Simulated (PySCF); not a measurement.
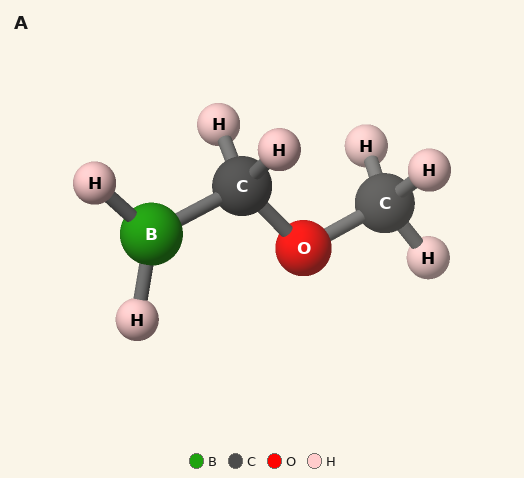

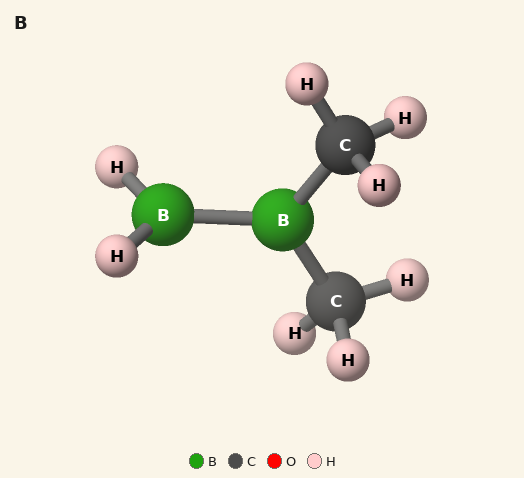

Two related species, optimised with PBE0-D3(BJ)/def2-SVP; properties computed with PySCF 2.14.0. Both: charge 0, singlet.

Identify both.

A is C2H7BO (BCOC), B is C2H8B2 (BB(C)C).

Compare them. With B97-D/pcSseg-2: dipole moment (D), HOMO–LUMO gap (eV), HOMO energy (Kohn–Sham orbital) (eV).

| quantity | A | B |
| --- | --- | --- |
| dipole moment (D) | 1.48 | 0.79 |
| HOMO–LUMO gap (eV) | 3.86 | 4.10 |
| HOMO energy (Kohn–Sham orbital) (eV) | −6.07 | −6.37 |

Each is one conformer, and no frequency run is at hand to confirm it as a minimum.

Time and hardware: 4 timed runs behind this (inputs of 11 to 12 atoms) needed 14 to 47 s of wall time each, on one thread of Arm Neoverse N1 or Arm Neoverse V1. The hosts were shared with other jobs, which can slow a run.
